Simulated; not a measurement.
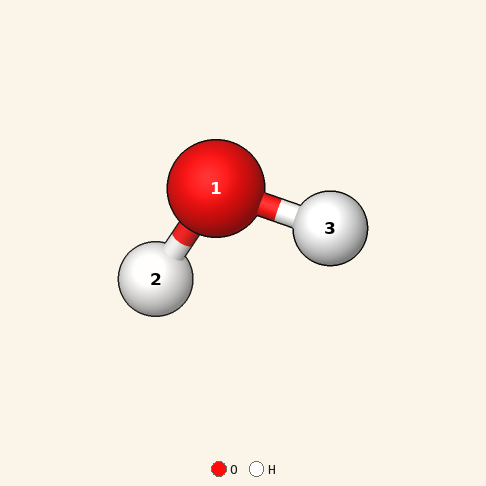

Numbered structure. The geometry was computed by an optimisation with PBE0-D4/def2-TZVP.

List the bonds and their lengths.

```
 bond  length (Å)
O1–H2       0.960
O1–H3       0.960
```

Run time: the PBE0-D4/def2-TZVP relaxation behind this (3 atoms in its input) needed 0.55 s (wall time) on 4 threads of Arm Neoverse V2. The host was shared with other jobs. The program was a development build.
